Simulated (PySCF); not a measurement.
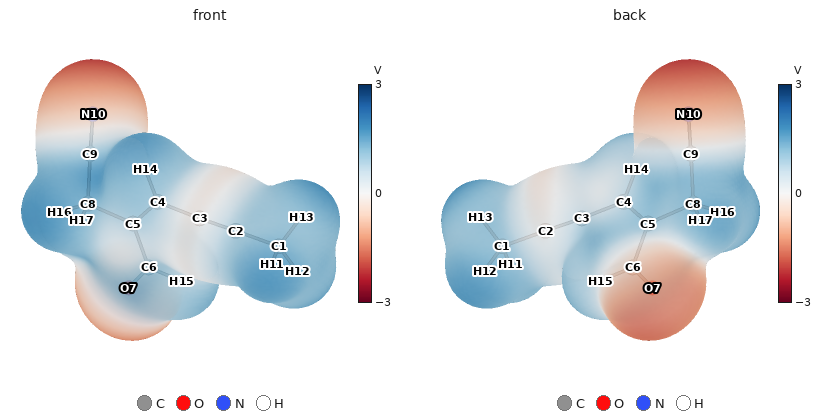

*C8H7NO (SMILES CC#C/C=C(\C=O)CC#N). The molecular electrostatic potential painted on the density surface at 0.004 e/bohr³, seen from the front and from behind; the colour scale runs from red (negative) to blue (positive).*

Geometry: GFN2-xTB.

These are results of PySCF, PBE0/pcSseg-1, SCF density, gas phase, non-relativistic, not measurements.

```xyz
17

C     2.2686    1.4523    2.8271
C     1.2877    0.7807    2.0146
C     0.4757    0.2236    1.3170
C    -0.5012   -0.4446    0.5703
C    -0.5379   -0.5033   -0.7779
C     0.4706    0.1569   -1.6010
O     0.4740    0.1651   -2.8094
C    -1.6202   -1.2490   -1.5204
C    -2.9114   -1.0582   -0.9136
N    -3.9238   -0.8991   -0.4071
H     3.0102    0.7327    3.1747
H     2.7721    2.2270    2.2495
H     1.7880    1.9061    3.6934
H    -1.2747   -0.9359    1.1513
H     1.2577    0.6681   -1.0167
H    -1.3994   -2.3225   -1.5430
H    -1.6429   -0.8879   -2.5541
```

> Describe the electrostatic potential map.

The most negative region (about −2.0 V) lies over N10, the most positive (about +1.8 V) over the C and H atoms. N10 is a likely acceptor of a hydrogen bond.

> What dipole moment does the calculation give?

Its dipole moment is 5.05 D.

Cost: the PBE0/pcSseg-1 NMR shielding run behind this (17 atoms in its input) took 4.3 min (wall time) on one thread of Intel Xeon at 2.5 GHz, with a peak memory of 0.94 GiB. The host was shared, so the time is rough.
